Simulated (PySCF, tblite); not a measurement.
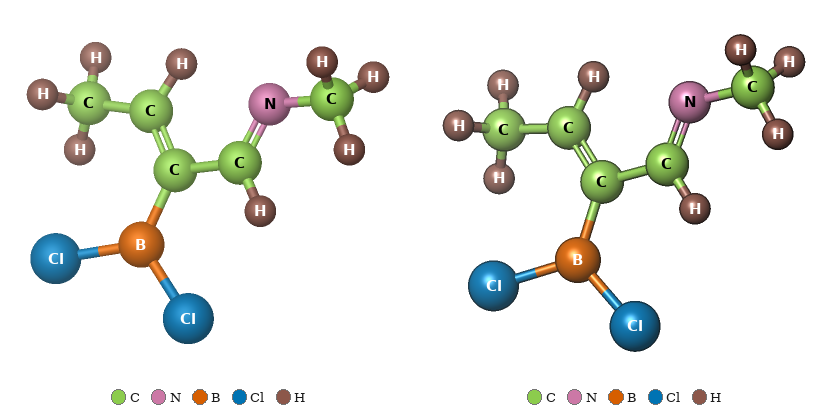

The same structure drawn twice, from different directions.

The computed structure is the end point of a GFN2-xTB optimisation. A GFN2-xTB frequency run at this geometry shows a minimum.

Describe the molecule.

The molecule is C₅H₈BCl₂N. Its SMILES string is `C/C=C(/C=N/C)B(Cl)Cl`. It has no ring. Among its groups: alkene, imine. Coordination: 2 C tetrahedral; 3 C trigonal planar; 1 N bent; 1 B trigonal planar.

More results for the same structure follow; atom numbers are the same in all pictures, views and colours differ.

NMR shielding

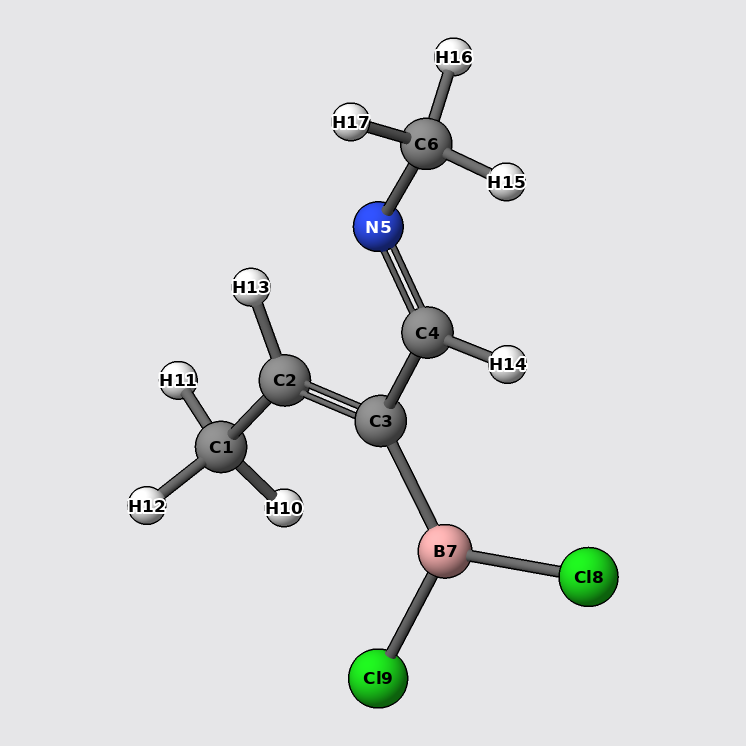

The questions are on isotropic NMR shieldings of the Cl atoms. A GFN2-xTB frequency run at this geometry shows a minimum. Properties computed with GIAO PBE0/pcSseg-1 NMR shielding, non-relativistic, gas phase (PySCF 2.14.0).

List the isotropic NMR shieldings of the Cl atoms.

| atom | σ (ppm) |
| --- | --- |
| Cl8 | 697.9 |
| Cl9 | 672.0 |

Charges

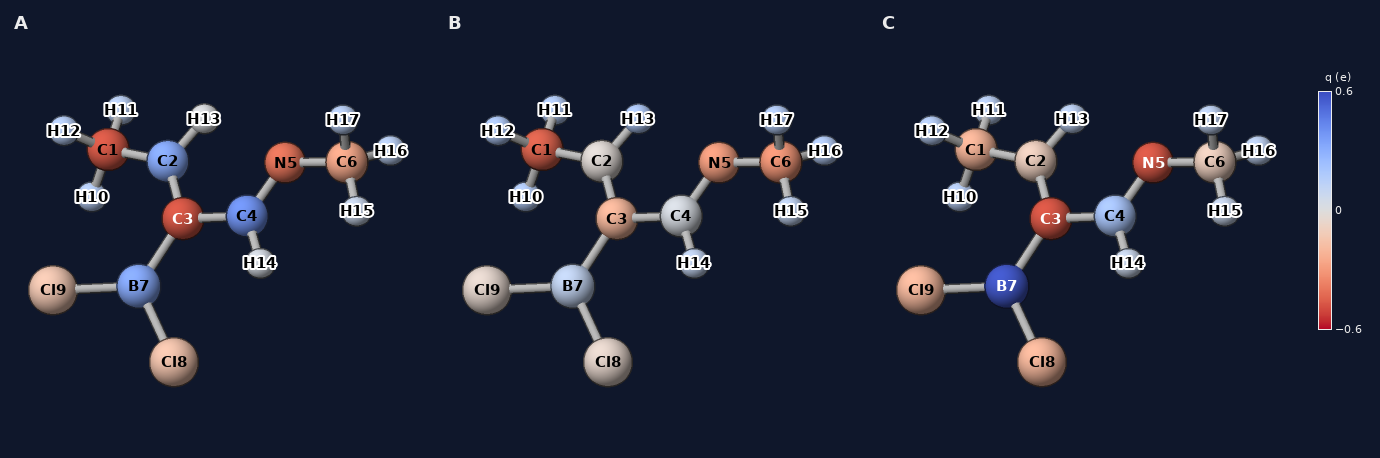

Atomic charges of one calculation by 3 schemes, on one colour scale. A GFN2-xTB frequency run at this geometry shows a minimum. Level of theory: PBE0/pcSseg-1 (PySCF 2.14.0).

**The schemes are ESP-fitted, IAO, Mulliken. Which panel shows which?**

A ESP-fitted, B IAO, C Mulliken.

List the charges (e), one line for each set of equivalent atoms.

```
atom  ESP-fitted    IAO  Mulliken
  C1       −0.46  −0.43     −0.20
  C2        0.31  −0.02     −0.09
  C3       −0.46  −0.19     −0.47
  C4        0.38   0.03      0.20
  N5       −0.39  −0.28     −0.46
  C6       −0.25  −0.30     −0.09
  B7        0.31   0.10      0.56
 Cl8       −0.14  −0.05     −0.20
 Cl9       −0.13  −0.04     −0.19
 H10        0.15   0.16      0.14
 H11        0.14   0.16      0.13
 H12        0.15   0.17      0.15
 H13        0.01   0.17      0.12
 H14        0.03   0.10      0.08
 H15        0.08   0.11      0.08
 H16        0.13   0.16      0.12
 H17        0.14   0.16      0.12
```

Electronic properties

A GFN2-xTB frequency run at this geometry shows a minimum. Method: PBE0/pcSseg-1, gas phase (PySCF 2.14.0).

Predict the main results.

- dipole moment: 1.33 D
- HOMO energy (Kohn–Sham orbital): −7.23 eV
- LUMO energy (Kohn–Sham orbital): −2.20 eV
- HOMO–LUMO gap: 5.03 eV

Mulliken values depend strongly on the basis set and can even reverse the polarity of a bond. The geometry is semi-empirical. Around B such bond lengths and angles can be off by a tenth of an ångström or more and by several degrees, and values that hang on the shape move with them.

Wall-clock with 17 atoms in the input: PBE0/pcSseg-1 NMR shielding in PySCF, 73 s, on one thread of Arm Neoverse N1. Time covers all that its run computed. The hosts were shared with other jobs.
